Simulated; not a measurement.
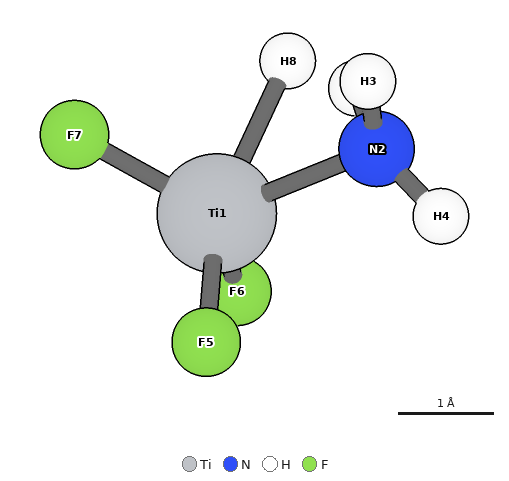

Figure 1. The input geometry (ball-and-stick view, seen at a tilt; atoms are numbered from 1 in the order of the input). Sticks mark near contacts.

Run report: TiNH4F3, molecular dynamics (part 1 of 5)

System: TiNH4F3.
Method: RKS PBE0-D4/def2-SVP.

It belongs to a series of runs on one base structure; here: dynamics from the highest image of the converged band. Figures and captions count atoms from 1; the log counts them from 0 in places.

The input
```yaml
crystal:
  periodic: [false, false, false]
  atoms:
    - { symbol: Ti, position_ang: [-0.261769, -0.073696, 0.113659] }
    - { symbol: "N", position_ang: [-0.15326, 0.065956, 2.140532] }
    - { symbol: H, position_ang: [-0.244549, -0.783482, 2.695995] }
    - { symbol: H, position_ang: [0.593738, 0.654306, 2.510664] }
    - { symbol: F, position_ang: [1.477622, -0.16746, -0.021379] }
    - { symbol: F, position_ang: [-0.577827, 1.387886, -0.754614] }
    - { symbol: F, position_ang: [-0.798101, -1.548649, -0.611976] }
    - { symbol: H, position_ang: [-2.040164, 0.157187, 0.950216] }
    - { symbol: H, position_ang: [-1.360691, 0.318651, 1.718804] }
basis:
  gaussian: { orbitals: def2-SVP }
hamiltonian:
  xc: pbe0
  dispersion: d4
md:
  timestep: 0.5
  n_steps: 200
  ensemble: nve
  temperature: 300.0
  initial_velocities: maxwell_boltzmann
  seed: 7544
```

Run on 2 threads of Intel Xeon (Granite Rapids), 32 GiB of memory available, shared host.

Run as:
```bash
dft run input.yaml --threads 2 --pin off --max-ram 3072MiB --backend cpu --events-out ev --progress --plain --runs-dir out
```

Log
```
Engine: dft, x86_64-unknown-linux-gnu
Functional definition: PBE0
  parameter a = 0.25
  parameter kappa = 0.804
  parameter beta = 0.06672455060314922
  exchange = (1 - a)*pbe_x(kappa = kappa, mu = beta*pi^2/3) + a*exact_x
  correlation = pbe_c(beta = beta)
1198 factors; integrals over basis functions are off by at most 3.6e-4 eV
mean field evaluation 1: about -32788.6954 eV, gradient 7.8e1 eV
mean field evaluation 2: about -32556.8004 eV, gradient 3.8e2 eV
mean field evaluation 4: about -32799.5379 eV, gradient 1.7e1 eV
mean field evaluation 8: about -32800.1491 eV, gradient 4.4e-1 eV
mean field evaluation 16: about -32800.1983 eV, gradient 2.2e-4 eV
mean field -32800.19827644 eV, -1205.3850538863 hartree, gradient 4.6e-5 eV, S^2 0.000000; 0 other end points of the search recorded, 0 dependent functions left out
the calculation of the forces begins
reference -32800.19835503 eV, -1205.3850567745 hartree; 30, 30 occupied and 77, 77 virtual orbitals, 1198 factors
md step     0: t =     0.00 fs  T =   300.0 K  F+E_penalty+E_count = -32800.32954720 eV  E_kin = 0.271446 eV  conserved = -32800.05810120 eV  (30 SCF iters)
these checks for a lower state are left out or cut short: starts, cluster_reference, orbital_swaps, neighbouring_geometries, increment
1198 factors; integrals over basis functions are off by at most 3.5e-4 eV
mean field -32800.19478044 eV, -1205.3849254108 hartree, gradient 2.5e-5 eV, S^2 0.000000; 0 other end points of the search recorded, 0 dependent functions left out
the calculation of the forces begins
reference -32800.19485901 eV, -1205.3849282979 hartree; 30, 30 occupied and 77, 77 virtual orbitals, 1198 factors
md step     1: t =     0.50 fs  T =   297.5 K  F+E_penalty+E_count = -32800.32728294 eV  E_kin = 0.269227 eV  conserved = -32800.05805561 eV  (36 SCF iters)
[... from here on the SCF iterations and repeated set-up lines of each step are left out, up to the last step ...]
md step     2: t =     1.00 fs  T =   291.0 K  F+E_penalty+E_count = -32800.32127648 eV  E_kin = 0.263334 eV  conserved = -32800.05794236 eV  (36 SCF iters)
md step     3: t =     1.50 fs  T =   282.3 K  F+E_penalty+E_count = -32800.31327072 eV  E_kin = 0.255467 eV  conserved = -32800.05780352 eV  (36 SCF iters)
md step     4: t =     2.00 fs  T =   273.8 K  F+E_penalty+E_count = -32800.30540241 eV  E_kin = 0.247708 eV  conserved = -32800.05769394 eV  (36 SCF iters)
md step     5: t =     2.50 fs  T =   267.1 K  F+E_penalty+E_count = -32800.29936284 eV  E_kin = 0.241710 eV  conserved = -32800.05765263 eV  (36 SCF iters)
md step     6: t =     3.00 fs  T =   263.2 K  F+E_penalty+E_count = -32800.29580962 eV  E_kin = 0.238130 eV  conserved = -32800.05767997 eV  (36 SCF iters)
md step     7: t =     3.50 fs  T =   261.5 K  F+E_penalty+E_count = -32800.29435913 eV  E_kin = 0.236620 eV  conserved = -32800.05773898 eV  (36 SCF iters)
md step     8: t =     4.00 fs  T =   261.2 K  F+E_penalty+E_count = -32800.29414721 eV  E_kin = 0.236369 eV  conserved = -32800.05777793 eV  (35 SCF iters)
md step     9: t =     4.50 fs  T =   261.8 K  F+E_penalty+E_count = -32800.29462064 eV  E_kin = 0.236861 eV  conserved = -32800.05775916 eV  (37 SCF iters)
md step    10: t =     5.00 fs  T =   263.5 K  F+E_penalty+E_count = -32800.29612823 eV  E_kin = 0.238453 eV  conserved = -32800.05767544 eV  (37 SCF iters)
md step    11: t =     5.50 fs  T =   268.0 K  F+E_penalty+E_count = -32800.30004774 eV  E_kin = 0.242497 eV  conserved = -32800.05755102 eV  (36 SCF iters)
md step    12: t =     6.00 fs  T =   277.4 K  F+E_penalty+E_count = -32800.30843251 eV  E_kin = 0.251002 eV  conserved = -32800.05743013 eV  (36 SCF iters)
md step    13: t =     6.50 fs  T =   294.0 K  F+E_penalty+E_count = -32800.32334134 eV  E_kin = 0.265977 eV  conserved = -32800.05736425 eV  (37 SCF iters)
md step    14: t =     7.00 fs  T =   319.0 K  F+E_penalty+E_count = -32800.34605500 eV  E_kin = 0.288652 eV  conserved = -32800.05740292 eV  (38 SCF iters)
md step    15: t =     7.50 fs  T =   352.3 K  F+E_penalty+E_count = -32800.37634611 eV  E_kin = 0.318760 eV  conserved = -32800.05758631 eV  (38 SCF iters, 3 dispersion substeps)
md step    16: t =     8.00 fs  T =   391.2 K  F+E_penalty+E_count = -32800.41194077 eV  E_kin = 0.354011 eV  conserved = -32800.05792995 eV  (32 SCF iters, 3 dispersion substeps)
md step    17: t =     8.50 fs  T =   431.0 K  F+E_penalty+E_count = -32800.44838557 eV  E_kin = 0.389984 eV  conserved = -32800.05840131 eV  (37 SCF iters, 3 dispersion substeps)
md step    18: t =     9.00 fs  T =   465.1 K  F+E_penalty+E_count = -32800.47968624 eV  E_kin = 0.420806 eV  conserved = -32800.05888006 eV  (37 SCF iters, 3 dispersion substeps)
md step    19: t =     9.50 fs  T =   487.5 K  F+E_penalty+E_count = -32800.50024191 eV  E_kin = 0.441109 eV  conserved = -32800.05913328 eV  (37 SCF iters, 3 dispersion substeps)
md step    20: t =    10.00 fs  T =   496.7 K  F+E_penalty+E_count = -32800.50827738 eV  E_kin = 0.449391 eV  conserved = -32800.05888597 eV  (37 SCF iters, 3 dispersion substeps)
md step    21: t =    10.50 fs  T =   499.0 K  F+E_penalty+E_count = -32800.50953480 eV  E_kin = 0.451474 eV  conserved = -32800.05806119 eV  (37 SCF iters, 3 dispersion substeps)
md step    22: t =    11.00 fs  T =   509.1 K  F+E_penalty+E_count = -32800.51772097 eV  E_kin = 0.460656 eV  conserved = -32800.05706530 eV  (37 SCF iters, 3 dispersion substeps)
md step    23: t =    11.50 fs  T =   543.1 K  F+E_penalty+E_count = -32800.54807248 eV  E_kin = 0.491389 eV  conserved = -32800.05668374 eV  (36 SCF iters, 3 dispersion substeps)
md step    24: t =    12.00 fs  T =   606.4 K  F+E_penalty+E_count = -32800.60607810 eV  E_kin = 0.548675 eV  conserved = -32800.05740278 eV  (36 SCF iters, 3 dispersion substeps)
md step    25: t =    12.50 fs  T =   687.5 K  F+E_penalty+E_count = -32800.68088785 eV  E_kin = 0.622031 eV  conserved = -32800.05885663 eV  (37 SCF iters, 3 dispersion substeps)
md step    26: t =    13.00 fs  T =   763.2 K  F+E_penalty+E_count = -32800.75072885 eV  E_kin = 0.690562 eV  conserved = -32800.06016706 eV  (37 SCF iters, 3 dispersion substeps)
md step    27: t =    13.50 fs  T =   812.2 K  F+E_penalty+E_count = -32800.79564810 eV  E_kin = 0.734932 eV  conserved = -32800.06071578 eV  (36 SCF iters, 3 dispersion substeps)
md step    28: t =    14.00 fs  T =   824.9 K  F+E_penalty+E_count = -32800.80688215 eV  E_kin = 0.746429 eV  conserved = -32800.06045309 eV  (37 SCF iters, 3 dispersion substeps)
md step    29: t =    14.50 fs  T =   805.0 K  F+E_penalty+E_count = -32800.78809855 eV  E_kin = 0.728422 eV  conserved = -32800.05967645 eV  (37 SCF iters, 3 dispersion substeps)
md step    30: t =    15.00 fs  T =   765.3 K  F+E_penalty+E_count = -32800.75121176 eV  E_kin = 0.692476 eV  conserved = -32800.05873606 eV  (37 SCF iters, 3 dispersion substeps)
md step    31: t =    15.50 fs  T =   721.9 K  F+E_penalty+E_count = -32800.71104642 eV  E_kin = 0.653153 eV  conserved = -32800.05789358 eV  (37 SCF iters, 3 dispersion substeps)
md step    32: t =    16.00 fs  T =   689.4 K  F+E_penalty+E_count = -32800.68112670 eV  E_kin = 0.623820 eV  conserved = -32800.05730711 eV  (37 SCF iters, 3 dispersion substeps)
md step    33: t =    16.50 fs  T =   678.5 K  F+E_penalty+E_count = -32800.67099857 eV  E_kin = 0.613938 eV  conserved = -32800.05706048 eV  (37 SCF iters, 3 dispersion substeps)
md step    34: t =    17.00 fs  T =   693.6 K  F+E_penalty+E_count = -32800.68474990 eV  E_kin = 0.627560 eV  conserved = -32800.05719031 eV  (31 SCF iters, 3 dispersion substeps)
md step    35: t =    17.50 fs  T =   732.4 K  F+E_penalty+E_count = -32800.72037382 eV  E_kin = 0.662683 eV  conserved = -32800.05769099 eV  (37 SCF iters, 3 dispersion substeps)
md step    36: t =    18.00 fs  T =   786.3 K  F+E_penalty+E_count = -32800.76992172 eV  E_kin = 0.711431 eV  conserved = -32800.05849098 eV  (37 SCF iters, 3 dispersion substeps)
md step    37: t =    18.50 fs  T =   841.5 K  F+E_penalty+E_count = -32800.82080261 eV  E_kin = 0.761397 eV  conserved = -32800.05940594 eV  (37 SCF iters, 3 dispersion substeps)
md step    38: t =    19.00 fs  T =   882.8 K  F+E_penalty+E_count = -32800.85888413 eV  E_kin = 0.798784 eV  conserved = -32800.06009974 eV  (37 SCF iters, 3 dispersion substeps)
md step    39: t =    19.50 fs  T =   899.2 K  F+E_penalty+E_count = -32800.87378687 eV  E_kin = 0.813637 eV  conserved = -32800.06014939 eV  (37 SCF iters, 3 dispersion substeps)
md step    40: t =    20.00 fs  T =   890.6 K  F+E_penalty+E_count = -32800.86515460 eV  E_kin = 0.805841 eV  conserved = -32800.05931329 eV  (37 SCF iters, 3 dispersion substeps)
md step    41: t =    20.50 fs  T =   870.7 K  F+E_penalty+E_count = -32800.84578027 eV  E_kin = 0.787857 eV  conserved = -32800.05792318 eV  (37 SCF iters, 3 dispersion substeps)
md step    42: t =    21.00 fs  T =   861.3 K  F+E_penalty+E_count = -32800.83621950 eV  E_kin = 0.779302 eV  conserved = -32800.05691732 eV  (37 SCF iters, 3 dispersion substeps)
md step    43: t =    21.50 fs  T =   877.5 K  F+E_penalty+E_count = -32800.85109131 eV  E_kin = 0.793981 eV  conserved = -32800.05711009 eV  (37 SCF iters, 3 dispersion substeps)
md step    44: t =    22.00 fs  T =   916.4 K  F+E_penalty+E_count = -32800.88752412 eV  E_kin = 0.829164 eV  conserved = -32800.05836002 eV  (37 SCF iters, 3 dispersion substeps)
md step    45: t =    22.50 fs  T =   958.5 K  F+E_penalty+E_count = -32800.92704188 eV  E_kin = 0.867296 eV  conserved = -32800.05974601 eV  (37 SCF iters, 3 dispersion substeps)
md step    46: t =    23.00 fs  T =   981.6 K  F+E_penalty+E_count = -32800.94864058 eV  E_kin = 0.888167 eV  conserved = -32800.06047396 eV  (37 SCF iters, 3 dispersion substeps)
md step    47: t =    23.50 fs  T =   972.9 K  F+E_penalty+E_count = -32800.94066696 eV  E_kin = 0.880299 eV  conserved = -32800.06036804 eV  (37 SCF iters, 3 dispersion substeps)
md step    48: t =    24.00 fs  T =   933.2 K  F+E_penalty+E_count = -32800.90407233 eV  E_kin = 0.844380 eV  conserved = -32800.05969185 eV  (36 SCF iters, 3 dispersion substeps)
md step    49: t =    24.50 fs  T =   873.2 K  F+E_penalty+E_count = -32800.84892326 eV  E_kin = 0.790120 eV  conserved = -32800.05880372 eV  (37 SCF iters, 3 dispersion substeps)
md step    50: t =    25.00 fs  T =   807.9 K  F+E_penalty+E_count = -32800.78900919 eV  E_kin = 0.731030 eV  conserved = -32800.05797921 eV  (37 SCF iters, 3 dispersion substeps)
md step    51: t =    25.50 fs  T =   751.6 K  F+E_penalty+E_count = -32800.73741131 eV  E_kin = 0.680025 eV  conserved = -32800.05738681 eV  (34 SCF iters, 3 dispersion substeps)
md step    52: t =    26.00 fs  T =   714.5 K  F+E_penalty+E_count = -32800.70363948 eV  E_kin = 0.646518 eV  conserved = -32800.05712117 eV  (38 SCF iters, 3 dispersion substeps)
md step    53: t =    26.50 fs  T =   701.5 K  F+E_penalty+E_count = -32800.69198125 eV  E_kin = 0.634749 eV  conserved = -32800.05723203 eV  (38 SCF iters, 3 dispersion substeps)
md step    54: t =    27.00 fs  T =   710.6 K  F+E_penalty+E_count = -32800.70068026 eV  E_kin = 0.642953 eV  conserved = -32800.05772747 eV  (38 SCF iters, 3 dispersion substeps)
md step    55: t =    27.50 fs  T =   733.2 K  F+E_penalty+E_count = -32800.72191956 eV  E_kin = 0.663375 eV  conserved = -32800.05854483 eV  (38 SCF iters, 3 dispersion substeps)
md step    56: t =    28.00 fs  T =   755.5 K  F+E_penalty+E_count = -32800.74307065 eV  E_kin = 0.683582 eV  conserved = -32800.05948837 eV  (37 SCF iters, 3 dispersion substeps)
md step    57: t =    28.50 fs  T =   762.5 K  F+E_penalty+E_count = -32800.75007237 eV  E_kin = 0.689895 eV  conserved = -32800.06017725 eV  (37 SCF iters, 3 dispersion substeps)
md step    58: t =    29.00 fs  T =   744.2 K  F+E_penalty+E_count = -32800.73348688 eV  E_kin = 0.673367 eV  conserved = -32800.06011998 eV  (38 SCF iters, 3 dispersion substeps)
md step    59: t =    29.50 fs  T =   703.6 K  F+E_penalty+E_count = -32800.69571206 eV  E_kin = 0.636653 eV  conserved = -32800.05905945 eV  (37 SCF iters, 3 dispersion substeps)
md step    60: t =    30.00 fs  T =   659.3 K  F+E_penalty+E_count = -32800.65402052 eV  E_kin = 0.596560 eV  conserved = -32800.05746034 eV  (37 SCF iters, 3 dispersion substeps)
md step    61: t =    30.50 fs  T =   637.0 K  F+E_penalty+E_count = -32800.63285440 eV  E_kin = 0.576389 eV  conserved = -32800.05646558 eV  (37 SCF iters, 3 dispersion substeps)
md step    62: t =    31.00 fs  T =   652.1 K  F+E_penalty+E_count = -32800.64696685 eV  E_kin = 0.590070 eV  conserved = -32800.05689672 eV  (38 SCF iters, 3 dispersion substeps)
md step    63: t =    31.50 fs  T =   697.8 K  F+E_penalty+E_count = -32800.68971035 eV  E_kin = 0.631342 eV  conserved = -32800.05836808 eV  (37 SCF iters, 3 dispersion substeps)
md step    64: t =    32.00 fs  T =   750.1 K  F+E_penalty+E_count = -32800.73848075 eV  E_kin = 0.678701 eV  conserved = -32800.05978022 eV  (38 SCF iters, 3 dispersion substeps)
md step    65: t =    32.50 fs  T =   785.0 K  F+E_penalty+E_count = -32800.77071017 eV  E_kin = 0.710296 eV  conserved = -32800.06041374 eV  (39 SCF iters, 3 dispersion substeps)
md step    66: t =    33.00 fs  T =   790.1 K  F+E_penalty+E_count = -32800.77514485 eV  E_kin = 0.714889 eV  conserved = -32800.06025566 eV  (38 SCF iters, 3 dispersion substeps)
md step    67: t =    33.50 fs  T =   766.2 K  F+E_penalty+E_count = -32800.75293500 eV  E_kin = 0.693303 eV  conserved = -32800.05963179 eV  (38 SCF iters, 3 dispersion substeps)
md step    68: t =    34.00 fs  T =   723.1 K  F+E_penalty+E_count = -32800.71311318 eV  E_kin = 0.654255 eV  conserved = -32800.05885784 eV  (38 SCF iters, 3 dispersion substeps)
md step    69: t =    34.50 fs  T =   673.6 K  F+E_penalty+E_count = -32800.66765016 eV  E_kin = 0.609509 eV  conserved = -32800.05814165 eV  (38 SCF iters, 3 dispersion substeps)
md step    70: t =    35.00 fs  T =   630.3 K  F+E_penalty+E_count = -32800.62792955 eV  E_kin = 0.570315 eV  conserved = -32800.05761458 eV  (32 SCF iters, 3 dispersion substeps)
md step    71: t =    35.50 fs  T =   602.4 K  F+E_penalty+E_count = -32800.60242715 eV  E_kin = 0.545056 eV  conserved = -32800.05737098 eV  (38 SCF iters, 3 dispersion substeps)
md step    72: t =    36.00 fs  T =   594.2 K  F+E_penalty+E_count = -32800.59507985 eV  E_kin = 0.537600 eV  conserved = -32800.05747996 eV  (38 SCF iters, 3 dispersion substeps)
md step    73: t =    36.50 fs  T =   603.7 K  F+E_penalty+E_count = -32800.60420611 eV  E_kin = 0.546244 eV  conserved = -32800.05796241 eV  (38 SCF iters, 3 dispersion substeps)
md step    74: t =    37.00 fs  T =   622.9 K  F+E_penalty+E_count = -32800.62234597 eV  E_kin = 0.563609 eV  conserved = -32800.05873677 eV  (38 SCF iters, 3 dispersion substeps)
md step    75: t =    37.50 fs  T =   639.1 K  F+E_penalty+E_count = -32800.63784828 eV  E_kin = 0.578304 eV  conserved = -32800.05954430 eV  (38 SCF iters, 3 dispersion substeps)
md step    76: t =    38.00 fs  T =   640.2 K  F+E_penalty+E_count = -32800.63916544 eV  E_kin = 0.579226 eV  conserved = -32800.05993978 eV  (38 SCF iters, 3 dispersion substeps)
md step    77: t =    38.50 fs  T =   621.3 K  F+E_penalty+E_count = -32800.62168452 eV  E_kin = 0.562196 eV  conserved = -32800.05948841 eV  (38 SCF iters, 3 dispersion substeps)
md step    78: t =    39.00 fs  T =   591.9 K  F+E_penalty+E_count = -32800.59379676 eV  E_kin = 0.535580 eV  conserved = -32800.05821645 eV  (38 SCF iters, 3 dispersion substeps)
md step    79: t =    39.50 fs  T =   573.4 K  F+E_penalty+E_count = -32800.57569499 eV  E_kin = 0.518789 eV  conserved = -32800.05690641 eV  (39 SCF iters, 3 dispersion substeps)
md step    80: t =    40.00 fs  T =   586.7 K  F+E_penalty+E_count = -32800.58742024 eV  E_kin = 0.530849 eV  conserved = -32800.05657144 eV  (38 SCF iters, 3 dispersion substeps)
md step    81: t =    40.50 fs  T =   637.4 K  F+E_penalty+E_count = -32800.63418677 eV  E_kin = 0.576761 eV  conserved = -32800.05742586 eV  (38 SCF iters, 3 dispersion substeps)
md step    82: t =    41.00 fs  T =   712.2 K  F+E_penalty+E_count = -32800.70316635 eV  E_kin = 0.644434 eV  conserved = -32800.05873254 eV  (38 SCF iters, 3 dispersion substeps)
md step    83: t =    41.50 fs  T =   789.4 K  F+E_penalty+E_count = -32800.77391101 eV  E_kin = 0.714225 eV  conserved = -32800.05968558 eV  (38 SCF iters, 3 dispersion substeps)
md step    84: t =    42.00 fs  T =   851.4 K  F+E_penalty+E_count = -32800.83043407 eV  E_kin = 0.770402 eV  conserved = -32800.06003168 eV  (37 SCF iters, 3 dispersion substeps)
md step    85: t =    42.50 fs  T =   890.7 K  F+E_penalty+E_count = -32800.86583301 eV  E_kin = 0.805927 eV  conserved = -32800.05990631 eV  (37 SCF iters, 3 dispersion substeps)
md step    86: t =    43.00 fs  T =   907.8 K  F+E_penalty+E_count = -32800.88089902 eV  E_kin = 0.821398 eV  conserved = -32800.05950129 eV  (37 SCF iters, 3 dispersion substeps)
md step    87: t =    43.50 fs  T =   908.9 K  F+E_penalty+E_count = -32800.88131880 eV  E_kin = 0.822362 eV  conserved = -32800.05895703 eV  (32 SCF iters, 3 dispersion substeps)
md step    88: t =    44.00 fs  T =   902.9 K  F+E_penalty+E_count = -32800.87534175 eV  E_kin = 0.816944 eV  conserved = -32800.05839793 eV  (37 SCF iters, 3 dispersion substeps)
md step    89: t =    44.50 fs  T =   899.3 K  F+E_penalty+E_count = -32800.87164853 eV  E_kin = 0.813688 eV  conserved = -32800.05796035 eV  (37 SCF iters, 3 dispersion substeps)
md step    90: t =    45.00 fs  T =   905.5 K  F+E_penalty+E_count = -32800.87709572 eV  E_kin = 0.819320 eV  conserved = -32800.05777563 eV  (37 SCF iters, 3 dispersion substeps)
md step    91: t =    45.50 fs  T =   924.7 K  F+E_penalty+E_count = -32800.89459756 eV  E_kin = 0.836663 eV  conserved = -32800.05793459 eV  (37 SCF iters, 3 dispersion substeps)
md step    92: t =    46.00 fs  T =   954.1 K  F+E_penalty+E_count = -32800.92172541 eV  E_kin = 0.863280 eV  conserved = -32800.05844567 eV  (37 SCF iters, 3 dispersion substeps)
md step    93: t =    46.50 fs  T =   985.3 K  F+E_penalty+E_count = -32800.95071560 eV  E_kin = 0.891531 eV  conserved = -32800.05918426 eV  (37 SCF iters, 3 dispersion substeps)
md step    94: t =    47.00 fs  T =  1006.6 K  F+E_penalty+E_count = -32800.97060970 eV  E_kin = 0.910749 eV  conserved = -32800.05986066 eV  (37 SCF iters, 3 dispersion substeps)
md step    95: t =    47.50 fs  T =  1007.7 K  F+E_penalty+E_count = -32800.97185775 eV  E_kin = 0.911778 eV  conserved = -32800.06007986 eV  (37 SCF iters, 3 dispersion substeps)
md step    96: t =    48.00 fs  T =   986.5 K  F+E_penalty+E_count = -32800.95221220 eV  E_kin = 0.892630 eV  conserved = -32800.05958267 eV  (37 SCF iters, 3 dispersion substeps)
md step    97: t =    48.50 fs  T =   952.2 K  F+E_penalty+E_count = -32800.92018206 eV  E_kin = 0.861607 eV  conserved = -32800.05857551 eV  (37 SCF iters, 3 dispersion substeps)
md step    98: t =    49.00 fs  T =   921.5 K  F+E_penalty+E_count = -32800.89149845 eV  E_kin = 0.833762 eV  conserved = -32800.05773650 eV  (37 SCF iters, 3 dispersion substeps)
md step    99: t =    49.50 fs  T =   907.8 K  F+E_penalty+E_count = -32800.87904456 eV  E_kin = 0.821412 eV  conserved = -32800.05763226 eV  (37 SCF iters, 3 dispersion substeps)
md step   100: t =    50.00 fs  T =   913.4 K  F+E_penalty+E_count = -32800.88463852 eV  E_kin = 0.826483 eV  conserved = -32800.05815551 eV  (38 SCF iters, 3 dispersion substeps)
md step   101: t =    50.50 fs  T =   930.1 K  F+E_penalty+E_count = -32800.90035792 eV  E_kin = 0.841593 eV  conserved = -32800.05876538 eV  (38 SCF iters, 3 dispersion substeps)
md step   102: t =    51.00 fs  T =   947.3 K  F+E_penalty+E_count = -32800.91624968 eV  E_kin = 0.857128 eV  conserved = -32800.05912179 eV  (36 SCF iters, 3 dispersion substeps)
md step   103: t =    51.50 fs  T =   957.6 K  F+E_penalty+E_count = -32800.92571339 eV  E_kin = 0.866468 eV  conserved = -32800.05924506 eV  (36 SCF iters, 3 dispersion substeps)
```

Cost: the PBE0-D4/def2-SVP dynamics run behind this (9 atoms in its input) took 6.8 min on 2 threads of Intel Xeon 6975P-C (Granite Rapids). The machine was shared, so the time is rough. The program was a development build.
